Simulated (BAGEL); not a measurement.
# One shape, several levels: singlet CCl2F+

We compute a comparison of 6 runs (HF/STO-3G, HF/def2-SVPD, B3LYP/6-31G*, B3LYP/def2-SVPD, PBE0/def2-SVPD, RI-MP2/def2-SVPD) of singlet CCl2F+. 

The results are computed with BAGEL 1.2.2.

13 further runs of the same task are left out: 13 set aside as unsound or not needed.

**1. The system as given**

CCl2F+ has 4 atoms, charge +1, and is taken as a singlet. As SMILES of the parent species, `F[C](Cl)Cl`. The shape is that of a PBE0-D4/def2-TZVP optimisation. That shape belongs to the parent species and isn't relaxed for this state.

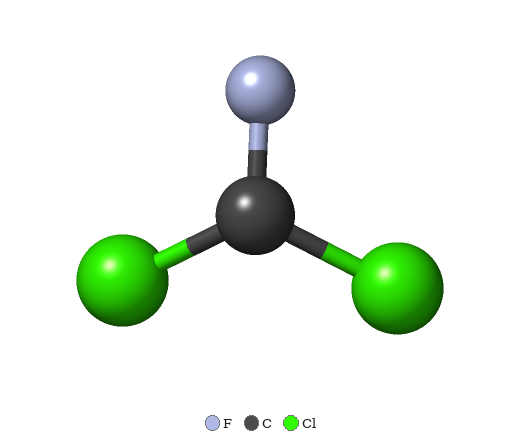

The structure, seen from a chosen angle (fluorine light blue, carbon dark grey, chlorine green).

**2. A single-point energy at HF/STO-3G (density fitting with qzvpp-jkfit) (run 1)**

Input file job.json:

```json
{ "bagel" : [

{
  "title" : "molecule",
  "basis" : "sto-3g",
  "df_basis" : "qzvpp-jkfit",
  "angstrom" : "true",
  "geometry" : [
    { "atom" : "F", "xyz" : [    1.205900,   -0.078500,    0.647400 ] },
    { "atom" : "C", "xyz" : [   -0.037200,    0.107600,    0.242900 ] },
    { "atom" : "Cl", "xyz" : [   -0.933800,   -1.339900,    0.108000 ] },
    { "atom" : "Cl", "xyz" : [   -0.179400,    1.250500,   -1.018500 ] }
  ]
},
{
  "title" : "hf",
  "charge" : 1
},
{
  "title" : "print",
  "file" : "orbitals.molden",
  "orbitals" : "true"
}

]}
```

The run is started by

```console
$ BAGEL_NUM_THREADS=1 BAGEL job.json > job.out
```

What it wrote:

```text
* using 1 threads per process

  ===============================================================
  ===============================================================

  *** Geometry ***

  { "atom" : "F", "xyz" : [      2.278821,     -0.148344,      1.223409 ] },
  { "atom" : "C", "xyz" : [     -0.070298,      0.203335,      0.459014 ] },
  { "atom" : "Cl", "xyz" : [     -1.764626,     -2.532044,      0.204090 ] },
  { "atom" : "Cl", "xyz" : [     -0.339017,      2.363103,     -1.924686 ] },

  Number of auxiliary basis functions:      408

  Since a DF basis is specified, we compute 2- and 3-index integrals:
    o Being stored without compression. Storage requirement is 0.003 GB

  Number of basis functions:       28
  Number of electrons      :       49

    * METHOD: MOLECULE                             0.16

  *** RHF ***

  === Nuclear Repulsion ===
   200.8572175842

      * DIIS with orbital gradients will be used.

  === RHF iteration (sto-3g) ===
      0      -1043.90423735          0.03575166           0.02
      1      -1044.09671357          0.02626046           0.03
      2      -1044.22788514          0.00128800           0.02
      3      -1044.22891870          0.00043843           0.02
      4      -1044.22904696          0.00013332           0.02
      5      -1044.22905895          0.00001811           0.02
      6      -1044.22905920          0.00000540           0.03
      7      -1044.22905922          0.00000209           0.02
      8      -1044.22905923          0.00000101           0.02
      9      -1044.22905923          0.00000050           0.02
     10      -1044.22905923          0.00000017           0.02
     11      -1044.22905923          0.00000006           0.02
     12      -1044.22905923          0.00000002           0.02
     13      -1044.22905923          0.00000001           0.02
    * SCF iteration converged.

    * Permanent dipole moment:
           (   -0.137835,    -0.175689,    -0.496565) a.u.

    * METHOD: HF                                   0.39

    * METHOD: PRINT                                0.00

  ===============================================================
```

Run time: 2 s. Hardware: 1 thread of AMD EPYC 7R13 (Zen 3), shared host; peak memory 0.076 GiB.

**3. The energy at HF/def2-SVPD (density fitting with qzvpp-jkfit) (run 2)**

Input file calc.json:

```json
{ "bagel": [

{
  "title": "molecule",
  "basis": "def2-svpd.json",
  "df_basis": "qzvpp-jkfit",
  "angstrom": "true",
  "geometry": [
    { "atom": "F", "xyz": [    1.205900,   -0.078500,    0.647400 ] },
    { "atom": "C", "xyz": [   -0.037200,    0.107600,    0.242900 ] },
    { "atom": "Cl", "xyz": [   -0.933800,   -1.339900,    0.108000 ] },
    { "atom": "Cl", "xyz": [   -0.179400,    1.250500,   -1.018500 ] }
  ]
},
{
  "title": "hf",
  "charge": 1
},
{
  "title": "print",
  "file": "orbitals.molden",
  "orbitals": "true"
}

]}
```

The basis set def2-SVPD is read from a file made from the Basis Set Exchange's data (not shown).

The run is started by

```console
$ BAGEL_NUM_THREADS=1 BAGEL calc.json > calc.out
```

What it wrote:

```text
* using 1 threads per process

  ===============================================================
  ===============================================================

  *** Geometry ***

  { "atom" : "F", "xyz" : [      2.278821,     -0.148344,      1.223409 ] },
  { "atom" : "C", "xyz" : [     -0.070298,      0.203335,      0.459014 ] },
  { "atom" : "Cl", "xyz" : [     -1.764626,     -2.532044,      0.204090 ] },
  { "atom" : "Cl", "xyz" : [     -0.339017,      2.363103,     -1.924686 ] },

  Number of auxiliary basis functions:      408

  Since a DF basis is specified, we compute 2- and 3-index integrals:
    o Being stored without compression. Storage requirement is 0.031 GB

  Number of basis functions:       97
  Number of electrons      :       49

    * METHOD: MOLECULE                             0.19

  *** RHF ***

  === Nuclear Repulsion ===
   200.8572175842

      * DIIS with orbital gradients will be used.

  === RHF iteration (def2-svpd.json) ===
      0      -1055.24487311          0.02216271           0.07
      1      -1055.33867855          0.01961733           0.07
      2      -1055.50127273          0.00144657           0.07
[... 12 lines of this table left out ...]
     15      -1055.50391768          0.00000001           0.06
    * SCF iteration converged.

    * Permanent dipole moment:
           (    0.359556,    -0.123055,    -0.042518) a.u.

    * METHOD: HF                                   1.23

    * METHOD: PRINT                                0.03

  ===============================================================
```

Run time: 2.9 s. Hardware: 1 thread of AMD EPYC 7R13 (Zen 3), shared host; peak memory 0.11 GiB.

**4. The energy at B3LYP/6-31G(d) (density fitting with qzvpp-jkfit, spherical functions) (run 3)**

Input file input.json:

```json
{ "bagel": [

{
  "title": "molecule",
  "basis": "6-31gs.json",
  "df_basis": "qzvpp-jkfit",
  "angstrom": "true",
  "geometry": [
    { "atom": "F", "xyz": [       1.205900,      -0.078500,       0.647400 ] },
    { "atom": "C", "xyz": [      -0.037200,       0.107600,       0.242900 ] },
    { "atom": "Cl", "xyz": [      -0.933800,      -1.339900,       0.108000 ] },
    { "atom": "Cl", "xyz": [      -0.179400,       1.250500,      -1.018500 ] }
  ]
},

{ "title": "ks", "xc_func": "b3lyp", "charge": 1 },

{ "title": "print", "file": "orbitals.molden", "orbitals": "true" }

]}
```

The basis set 6-31G* is read from a file made from the Basis Set Exchange's data (not shown).

The run is started by

```console
$ BAGEL_NUM_THREADS=1 BAGEL input.json > input.out
```

What it wrote:

```text
* using 1 threads per process

  ===============================================================
  ===============================================================

  *** Geometry ***

  { "atom" : "F", "xyz" : [      2.278821,     -0.148344,      1.223409 ] },
  { "atom" : "C", "xyz" : [     -0.070298,      0.203335,      0.459014 ] },
  { "atom" : "Cl", "xyz" : [     -1.764626,     -2.532044,      0.204090 ] },
  { "atom" : "Cl", "xyz" : [     -0.339017,      2.363103,     -1.924686 ] },

  Number of auxiliary basis functions:      408

  Since a DF basis is specified, we compute 2- and 3-index integrals:
    o Being stored without compression. Storage requirement is 0.013 GB

  Number of basis functions:       64
  Number of electrons      :       49

    * METHOD: MOLECULE                             0.20

  *** Kohn-Sham DFT ***

    * Removing 6374 points whose weight is below 1.00e-10
    * Grid points: 53250

  === Nuclear Repulsion ===
   200.8572175842

       - DIIS with orbital gradients will be used.

  === KS iteration (b3lyp / 6-31gs.json) ===
      0      -1040.41581849          0.17200326           0.24
      1      -1044.79399384          0.15638039           0.15
      2      -1038.67698210          0.17284372           0.13
[... 14 lines of this table left out ...]
     17      -1057.91775176          0.00000000           0.12
    * SCF iteration converged.

    * Permanent dipole moment:
           (    0.250561,    -0.067297,     0.012695) a.u.

    * METHOD: KS                                   2.78

    * METHOD: PRINT                                0.02

  ===============================================================
```

Wall time 4.5 s (1 thread of AMD EPYC 7R13 (Zen 3), shared host); peak memory 0.2 GiB.

Runs 4 to 5 aren't shown in full; the table further down has their settings and results.

**5. A single-point energy at RI-MP2/def2-SVPD (density fitting with qzvpp-jkfit) (run 6)**

Input file mp2.json:

```json
{ "bagel": [

{
  "title": "molecule",
  "basis": "def2-svpd.json",
  "df_basis": "qzvpp-jkfit",
  "angstrom": "true",
  "geometry": [
    { "atom": "F", "xyz": [       1.205900,      -0.078500,       0.647400 ] },
    { "atom": "C", "xyz": [      -0.037200,       0.107600,       0.242900 ] },
    { "atom": "Cl", "xyz": [      -0.933800,      -1.339900,       0.108000 ] },
    { "atom": "Cl", "xyz": [      -0.179400,       1.250500,      -1.018500 ] }
  ]
},

{ "title": "hf", "charge": 1 },

{ "title": "mp2", "charge": 1, "ncore": 12 }

]}
```

The basis set def2-SVPD is read from a file made from the Basis Set Exchange's data (not shown).

The run is started by

```console
$ BAGEL_NUM_THREADS=1 BAGEL mp2.json > mp2.out
```

What it wrote:

```text
* using 1 threads per process

  ===============================================================
  ===============================================================

  *** Geometry ***

  { "atom" : "F", "xyz" : [      2.278821,     -0.148344,      1.223409 ] },
  { "atom" : "C", "xyz" : [     -0.070298,      0.203335,      0.459014 ] },
  { "atom" : "Cl", "xyz" : [     -1.764626,     -2.532044,      0.204090 ] },
  { "atom" : "Cl", "xyz" : [     -0.339017,      2.363103,     -1.924686 ] },

[... 23 lines left out ...]
    * SCF iteration converged.
[... 1 line left out ...]
    * Permanent dipole moment:
[... 2 lines left out ...]
    * METHOD: HF                                   1.34

  *** RHF ***

  === Nuclear Repulsion ===
   200.8572175842

      * DIIS with orbital gradients will be used.

  === RHF iteration (def2-svpd.json) ===
      0      -1055.50391768          0.00000000           0.07
    * SCF iteration converged.

    * Permanent dipole moment:
           (    0.359556,    -0.123055,    -0.042518) a.u.

  === DF-MP2 calculation ===

    * freezing 12 orbitals
    * 3-index integral transformation done
    * assembly done

      MP2 correlation energy:   -0.6156385548      0.04

      MP2 total energy:       -1056.1195562331

    * METHOD: MP2                                  0.19

  ===============================================================
```

Wall time 3.3 s (1 thread of AMD EPYC 7R13 (Zen 3), shared host); peak memory 0.11 GiB.

**6. All runs side by side**

```csv
run,level,frozen core orbitals,energy (Eh),HOMO energy (eV),LUMO energy (eV),HOMO–LUMO gap (eV),wall time
1,HF/STO-3G (density fitting with qzvpp-jkfit),–,-1044.229059,-19.62,-6.93,12.69,2 s
2,HF/def2-SVPD (density fitting with qzvpp-jkfit),–,-1055.503918,-19.89,-7.83,12.06,2.9 s
3,"B3LYP/6-31G* (density fitting with qzvpp-jkfit, spherical functions)",–,-1057.917752,-16.07,-11.70,4.37,4.5 s
4,B3LYP/def2-SVPD (density fitting with qzvpp-jkfit),–,-1057.586194,-16.15,-11.85,4.30,8.4 s
5,PBE0/def2-SVPD (density fitting with qzvpp-jkfit),–,-1057.118795,-16.46,-11.67,4.79,7.5 s
6,RI-MP2/def2-SVPD (density fitting with qzvpp-jkfit),12,-1056.119556,–,–,–,3.3 s
```

**7. Results**

| quantity | value |
| --- | --- |
| run 6: total energy | -1056.11956 Eh |
| run 6: correlation energy (12 core orbitals frozen) | -615.6 mEh |

Over runs 1, 2, 3, 4, 5 the HOMO–LUMO gap runs from 4.30 eV (B3LYP/def2-SVPD) to 12.69 eV (HF/STO-3G). The two ends differ in method and basis. Totals of different functionals can't be ranked against each other. In run 1 the basis is minimal, so the values are rough. All runs together took 29 s, the longest 8.4 s.
